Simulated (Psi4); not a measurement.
# CH4Be (BeMeH): B3LYP/cc-pVQZ (density fitting, sweep point 3)

What is the vertical ionisation energy of CH4Be (BeMeH) at B3LYP/cc-pVQZ (density fitting, sweep point 3)? 

The results are computed with Psi4 1.11.

## (1) The system as given

CH4Be: 6 atoms, total charge 0, spin state singlet. As SMILES, `[H][Be][CH3]`. Geometry: a GFN2-xTB relaxation, a rough one for these elements and not checked as a minimum.

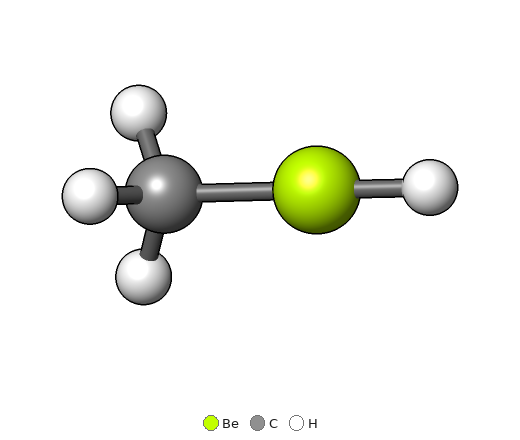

The structure, seen from a chosen angle (beryllium green, carbon grey, hydrogen white).

## (2) The energy at B3LYP/cc-pVQZ (density fitting, sweep point 3)

File ch4be.in:

```
memory 1600 MB

molecule {
  0 1
  Be    -0.008130     0.005930    -1.161750
  C      0.001650     0.000210     0.563950
  H     -0.430450     0.891450     1.022720
  H      0.998090    -0.072360     1.005040
  H     -0.550560    -0.828180     1.012550
  H     -0.010600     0.002940    -2.442520
  symmetry c1
}

set {
  basis cc-pVQZ
  reference rks
  puream true
  scf_type df
  dft_radial_points 99
  dft_spherical_points 590
}

e_tot, wfn = energy('b3lyp', return_wfn=True)
```

On the command line:

```bash
$ psi4 -i ch4be.in -o ch4be.out -n 1
```

ch4be.out, shortened:

```text
[...]
  Running in c1 symmetry.
[...]
  Nuclear repulsion =   22.808945068163926
[...]
  Multiplicity = 1
[...]
  Nalpha       = 7
  Nbeta        = 7
[...]
    Number of basis functions: 230
[...]
   @DF-RKS iter   1:   -54.90871854508786   -3.46994e-01   3.77318e-03 ADIIS/DIIS
[...]
   @DF-RKS iter   7:   -55.27833147914318   -1.99207e-07   1.61291e-07 DIIS
[...]
    Orbital Energies [Eh]
    ---------------------
    Doubly Occupied:
       1A    -10.132336     2A     -4.013954     3A     -0.672339
       4A     -0.382732     5A     -0.382545     6A     -0.342006
       7A     -0.302959
[...]
  @DF-RKS Final Energy:   -55.27833147914318
   => Energetics <=
    Nuclear Repulsion Energy =             22.8089450681639256
    One-Electron Energy =                -117.9996434424643041
    Two-Electron Energy =                  47.8442793241943107
    DFT Exchange-Correlation Energy =      -7.9319124290371015
    Empirical Dispersion Energy =           0.0000000000000000
    VV10 Nonlocal Energy =                  0.0000000000000000
    Total Energy =                        -55.2783314791431764
[...]
 Multipole Moments:
 ------------------------------------------------------------------------------------
     Multipole            Electronic (a.u.)      Nuclear  (a.u.)        Total (a.u.)
 ------------------------------------------------------------------------------------
 L = 1.  Multiply by 2.5417464519 to convert [e a0] to [Debye]
 Dipole X            :         -0.0206044            0.0190859           -0.0015184
 Dipole Y            :          0.0203403           -0.0169877            0.0033526
 Dipole Z            :         -1.8608610            2.0172748            0.1564138
 Magnitude           :                                                    0.1564571
[...]
```

Run time: 26 s. Hardware: 1 thread of Intel Xeon Platinum 8488C (Sapphire Rapids), shared host; peak memory 1.4 GiB.

## (3) The doublet cation, same level

File job.in:

```
memory 1.6 GB

molecule {
  1 2
  Be    -0.008130     0.005930    -1.161750
  C      0.001650     0.000210     0.563950
  H     -0.430450     0.891450     1.022720
  H      0.998090    -0.072360     1.005040
  H     -0.550560    -0.828180     1.012550
  H     -0.010600     0.002940    -2.442520
  symmetry c1
}

set {
  basis                cc-pVQZ
  reference            uks
  puream               true
  scf_type             df
  dft_radial_points    99
  dft_spherical_points 590
  maxiter              150
}

energy_value, wavefunction = energy('b3lyp', return_wfn=True)
print_variables()
```

On the command line:

```bash
$ psi4 -i job.in -o job.out -n 1
```

job.out, shortened:

```text
[...]
  Running in c1 symmetry.
[...]
  Nuclear repulsion =   22.808945068163926
[...]
  Multiplicity = 2
[...]
  Nalpha       = 7
  Nbeta        = 6
[...]
    Number of basis functions: 230
[...]
   @DF-UKS iter   1:   -54.44655500383885    1.15170e-01   3.74871e-03 DIIS/ADIIS
[...]
   @DF-UKS iter  11:   -54.87152187741150   -1.17205e-07   1.11944e-07 DIIS
[...]
   @S^2 Observed:                7.588069657E-01
[...]
    Orbital Energies [Eh]
    ---------------------
    Alpha Occupied:
       1A    -10.456626     2A     -4.356120     3A     -0.980320
       4A     -0.670000     5A     -0.669851     6A     -0.658733
       7A     -0.634701
    Alpha Virtual:
       8A     -0.266069     9A     -0.265982    10A     -0.195455
      11A     -0.110203    12A     -0.110110    13A     -0.109769
      14A     -0.100216    15A     -0.050797    16A     -0.050463
      17A     -0.049398    18A      0.000904    19A      0.001043
      20A      0.047657    21A      0.083021    22A      0.084422
      23A      0.084756    24A      0.161940    25A      0.162004
[...]
  @DF-UKS Final Energy:   -54.87152187741150
   => Energetics <=
    Nuclear Repulsion Energy =             22.8089450681639256
    One-Electron Energy =                -113.7310163951078437
    Two-Electron Energy =                  43.7292797435664156
    DFT Exchange-Correlation Energy =      -7.6787302940339979
    Empirical Dispersion Energy =           0.0000000000000000
    VV10 Nonlocal Energy =                  0.0000000000000000
    Total Energy =                        -54.8715218774115030
[...]
 Multipole Moments:
 ------------------------------------------------------------------------------------
     Multipole            Electronic (a.u.)      Nuclear  (a.u.)        Total (a.u.)
 ------------------------------------------------------------------------------------
 L = 1.  Multiply by 2.5417464519 to convert [e a0] to [Debye]
 Dipole X            :         -0.0223059            0.0190859           -0.0032200
 Dipole Y            :          0.0201454           -0.0169877            0.0031576
 Dipole Z            :         -2.4115245            2.0172748           -0.3942497
 Magnitude           :                                                    0.3942755
[...]
```

It took 57 s on 1 thread of Intel Xeon Platinum 8488C (Sapphire Rapids), shared host; peak memory 1.4 GiB.

## (4) Outcome

At B3LYP/cc-pVQZ (density fitting, sweep point 3):

| quantity | value |
| --- | --- |
| singlet CH4Be: total energy | -55.27833 Eh |
| singlet CH4Be: dipole moment | 0.40 D |
| singlet CH4Be: HOMO energy | -8.24 eV |
| singlet CH4Be: LUMO energy | -0.54 eV |
| singlet CH4Be: HOMO–LUMO gap | 7.70 eV |
| doublet cation: total energy | -54.87152 Eh |
| doublet cation: HOMO energy (highest over α and β) | -16.13 eV |
| doublet cation: LUMO energy (lowest over α and β) | -13.91 eV |
| doublet cation: ⟨S²⟩ | 0.759 |
| vertical ionisation energy (to the doublet cation) | 11.070 eV |

**Reading.** Removing an electron at fixed nuclei costs 11.07 eV (255 kcal/mol). −ε(HOMO) before ionisation, 8.24 eV, is 2.83 eV below this ionisation energy.
